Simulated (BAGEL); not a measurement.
**C2H3Al (ethynylalumane): PBE0/def2-TZVP (density fitting with qzvpp-jkfit)**

What is the energy change on altering one bond length of C2H3Al (ethynylalumane) at PBE0/def2-TZVP (density fitting with qzvpp-jkfit)? 

The calculation is run with BAGEL 1.2.2.

1 further run of the same task is left out (set aside as unsound or not needed). Runs told in other sessions of the task aren't counted.

## 1. The system as given

The species is C2H3Al (6 atoms), meant as a singlet with charge 0. SMILES: `C#[C][AlH2]`. The coordinates come from a PBE0-D4/def2-TZVP relaxation.

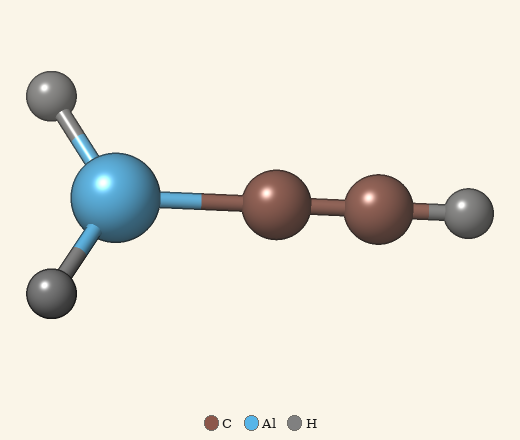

Viewed from a chosen angle; carbon brown, aluminium blue, hydrogen grey.

## 2. The energy at PBE0/def2-TZVP (density fitting with qzvpp-jkfit)

job.json reads:

```json
{ "bagel": [

{
  "title": "molecule",
  "basis": "def2-tzvp.json",
  "df_basis": "qzvpp-jkfit",
  "angstrom": true,
  "geometry": [
    { "atom": "C", "xyz": [      -0.792800,      -1.637600,      -0.298100 ] },
    { "atom": "C", "xyz": [      -0.266100,      -0.564200,      -0.106200 ] },
    { "atom": "Al", "xyz": [       0.564800,       1.124200,       0.195000 ] },
    { "atom": "H", "xyz": [      -1.257000,      -2.583100,      -0.467400 ] },
    { "atom": "H", "xyz": [       1.356700,       1.804700,      -0.990500 ] },
    { "atom": "H", "xyz": [       0.436600,       1.792000,       1.621000 ] }
  ]
},

{
  "title": "ks",
  "xc_func": "pbe0"
},

{
  "title": "print",
  "file": "orbitals.molden",
  "orbitals": true
}

]}
```

The basis set def2-TZVP is read from a file made from the Basis Set Exchange's data (not shown).

Started as:

```bash
BAGEL_NUM_THREADS=1 BAGEL job.json > job.out
```

The log of the run:

```text
* using 1 threads per process

  ===============================================================
  ===============================================================

  *** Geometry ***

  { "atom" : "C", "xyz" : [     -1.498175,     -3.094616,     -0.563327 ] },
  { "atom" : "C", "xyz" : [     -0.502856,     -1.066183,     -0.200689 ] },
  { "atom" : "Al", "xyz" : [      1.067317,      2.124430,      0.368497 ] },
  { "atom" : "H", "xyz" : [     -2.375386,     -4.881352,     -0.883258 ] },
  { "atom" : "H", "xyz" : [      2.563791,      3.410389,     -1.871774 ] },
  { "atom" : "H", "xyz" : [      0.825054,      3.386389,      3.063246 ] },

  Number of auxiliary basis functions:      332

  Since a DF basis is specified, we compute 2- and 3-index integrals:
    o Being stored without compression. Storage requirement is 0.036 GB

  Number of basis functions:      117
  Number of electrons      :       28

    * METHOD: MOLECULE                             0.15

  *** Kohn-Sham DFT ***

    * Removing 8458 points whose weight is below 1.00e-10
    * Grid points: 80978

  === Nuclear Repulsion ===
    69.4104621829

       - DIIS with orbital gradients will be used.

  === KS iteration (pbe0 / def2-tzvp.json) ===
      0       -257.49682427          0.15129623           0.29
      1       -200.80356443          0.18559558           0.29
      2       -206.28287607          0.14726118           0.30
      3       -304.22498196          0.13556671           0.30
      4       -318.91359449          0.04388116           0.30
      5       -319.86579259          0.02759146           0.28
      6       -320.10508038          0.01245730           0.29
      7       -320.15578739          0.00778689           0.29
      8       -320.18130735          0.00192171           0.31
      9       -320.18327521          0.00065837           0.30
     10       -320.18334563          0.00049268           0.28
     11       -320.18342649          0.00002016           0.28
     12       -320.18342666          0.00000309           0.29
     13       -320.18342667          0.00000072           0.30
     14       -320.18342667          0.00000017           0.30
     15       -320.18342667          0.00000009           0.29
     16       -320.18342667          0.00000004           0.29
     17       -320.18342667          0.00000003           0.29
     18       -320.18342667          0.00000000           0.29
    * SCF iteration converged.

    * Permanent dipole moment:
           (    0.096824,     0.197696,     0.035587) a.u.

    * METHOD: KS                                   5.99

    * METHOD: PRINT                                0.04

  ===============================================================
```

Wall time 6.3 s (1 thread of Arm Neoverse V1, shared host); peak memory 0.44 GiB.

## 3. The distorted shape, same level

input.json reads:

```json
{ "bagel": [

{
  "title": "molecule",
  "basis": "def2-tzvp.json",
  "df_basis": "qzvpp-jkfit",
  "angstrom": true,
  "geometry": [
    { "atom": "C", "xyz": [      -1.424834,      -2.925668,      -0.528378 ] },
    { "atom": "C", "xyz": [      -0.266100,      -0.564200,      -0.106200 ] },
    { "atom": "Al", "xyz": [       0.564800,       1.124200,       0.195000 ] },
    { "atom": "H", "xyz": [      -1.889034,      -3.871168,      -0.697678 ] },
    { "atom": "H", "xyz": [       1.356700,       1.804700,      -0.990500 ] },
    { "atom": "H", "xyz": [       0.436600,       1.792000,       1.621000 ] }
  ]
},

{ "title": "ks", "xc_func": "pbe0" },

{ "title": "print", "file": "orbitals.molden", "orbitals": true }

]}
```

The basis set def2-TZVP is read from a file made from the Basis Set Exchange's data (not shown).

Started as:

```bash
BAGEL_NUM_THREADS=1 BAGEL input.json > input.out
```

The log of the run:

```text
* using 1 threads per process

  ===============================================================
  ===============================================================

  *** Geometry ***

  { "atom" : "C", "xyz" : [     -2.692546,     -5.528711,     -0.998490 ] },
  { "atom" : "C", "xyz" : [     -0.502856,     -1.066183,     -0.200689 ] },
  { "atom" : "Al", "xyz" : [      1.067317,      2.124430,      0.368497 ] },
  { "atom" : "H", "xyz" : [     -3.569757,     -7.315447,     -1.318420 ] },
  { "atom" : "H", "xyz" : [      2.563791,      3.410389,     -1.871774 ] },
  { "atom" : "H", "xyz" : [      0.825054,      3.386389,      3.063246 ] },

  Number of auxiliary basis functions:      332

  Since a DF basis is specified, we compute 2- and 3-index integrals:
    o Being stored without compression. Storage requirement is 0.036 GB

  Number of basis functions:      117
  Number of electrons      :       28

    * METHOD: MOLECULE                             0.15

  *** Kohn-Sham DFT ***

    * Removing 7312 points whose weight is below 1.00e-10
    * Grid points: 82124

  === Nuclear Repulsion ===
    55.2178073405

       - DIIS with orbital gradients will be used.

  === KS iteration (pbe0 / def2-tzvp.json) ===
      0       -244.13704952          0.14552039           0.30
      1       -170.73839425          0.14143789           0.30
      2       -209.40564893          0.14625814           0.30
      3       -304.37363563          0.08312729           0.29
      4       -310.83109399          0.07011610           0.30
      5       -317.64469227          0.04865359           0.31
      6       -316.92448979          0.04456995           0.30
      7       -317.50504677          0.04186306           0.30
      8       -318.83707183          0.04020658           0.29
      9       -319.38437742          0.02402534           0.30
     10       -319.32665706          0.02634748           0.29
     11       -319.32425476          0.02562060           0.30
     12       -319.28231254          0.02679107           0.30
     13       -319.64987214          0.00834663           0.30
     14       -319.67653027          0.00397983           0.30
     15       -319.68508118          0.00084341           0.30
     16       -319.68493024          0.00133284           0.30
     17       -319.68587967          0.00035384           0.30
     18       -319.68603651          0.00025819           0.30
     19       -319.68618142          0.00033863           0.30
     20       -319.68624487          0.00006268           0.30
     21       -319.68624706          0.00003470           0.29
     22       -319.68624817          0.00001133           0.29
     23       -319.68624839          0.00001197           0.30
     24       -319.68624866          0.00000849           0.30
     25       -319.68624921          0.00001031           0.31
     26       -319.68624912          0.00000708           0.31
     27       -319.68624725          0.00001499           0.31
     28       -319.68624693          0.00000504           0.30
     29       -319.68624693          0.00000118           0.29
     30       -319.68624693          0.00000035           0.29
     31       -319.68624694          0.00000032           0.30
     32       -319.68624694          0.00000026           0.30
     33       -319.68624694          0.00000019           0.30
     34       -319.68624694          0.00000016           0.29
     35       -319.68624694          0.00000017           0.30
     36       -319.68624694          0.00000016           0.30
     37       -319.68624694          0.00000021           0.30
     38       -319.68624694          0.00000021           0.30
     39       -319.68624694          0.00000019           0.30
     40       -319.68624694          0.00000021           0.30
     41       -319.68624694          0.00000016           0.29
     42       -319.68624694          0.00000016           0.30
     43       -319.68624694          0.00000017           0.30
     44       -319.68624694          0.00000015           0.29
     45       -319.68624694          0.00000013           0.29
     46       -319.68624694          0.00000020           0.30
     47       -319.68624694          0.00000011           0.30
     48       -319.68624694          0.00000010           0.30
     49       -319.68624694          0.00000005           0.30
     50       -319.68624694          0.00000004           0.30
     51       -319.68624694          0.00000004           0.30
     52       -319.68624694          0.00000005           0.29
     53       -319.68624694          0.00000004           0.30
     54       -319.68624694          0.00000004           0.30
     55       -319.68624694          0.00000004           0.30
     56       -319.68624694          0.00000004           0.29
     57       -319.68624694          0.00000004           0.29
     58       -319.68624694          0.00000004           0.29
     59       -319.68624694          0.00000003           0.30
     60       -319.68624694          0.00000004           0.31
     61       -319.68624694          0.00000003           0.30
     62       -319.68624694          0.00000003           0.30
     63       -319.68624694          0.00000002           0.30
     64       -319.68624694          0.00000002           0.30
     65       -319.68624694          0.00000002           0.30
     66       -319.68624694          0.00000002           0.30
     67       -319.68624694          0.00000001           0.30
     68       -319.68624694          0.00000001           0.30
     69       -319.68624694          0.00000002           0.30
     70       -319.68624694          0.00000001           0.30
     71       -319.68624694          0.00000001           0.30
     72       -319.68624694          0.00000001           0.30
     73       -319.68624694          0.00000001           0.30
     74       -319.68624694          0.00000001           0.30
     75       -319.68624694          0.00000001           0.29
     76       -319.68624694          0.00000001           0.30
    * SCF iteration converged.

    * Permanent dipole moment:
           (    0.059399,     0.124128,     0.022705) a.u.

    * METHOD: KS                                  23.47

    * METHOD: PRINT                                0.04

  ===============================================================
```

It took 24 s on 1 thread of Arm Neoverse V1, shared host; peak memory 0.44 GiB.

## 4. Outcome

Level: PBE0/def2-TZVP (density fitting with qzvpp-jkfit).

| quantity | value |
| --- | --- |
| first shape: total energy | -320.18343 Eh |
| first shape: dipole moment | 0.57 D |
| first shape: HOMO energy | -8.05 eV |
| first shape: LUMO energy | -1.86 eV |
| first shape: HOMO–LUMO gap | 6.19 eV |
| distorted shape: total energy | -319.68625 Eh |
| distorted shape: dipole moment | 0.35 D |
| distorted shape: HOMO energy | -5.98 eV |
| distorted shape: LUMO energy | -4.82 eV |
| distorted shape: HOMO–LUMO gap | 1.16 eV |
| energy change with the C1–C2 bond stretched from 1.211 to 2.664 Å | 13.529 eV |

**Reading.** One bond (distorted shape) is far stretched, which a spin-restricted single reference describes badly; a broken-symmetry solution may lie lower. With the C1–C2 bond stretched from 1.211 to 2.664 Å the energy rises by 13.53 eV (1305 kJ/mol). A restricted reference can't describe the breaking bond well at this length.
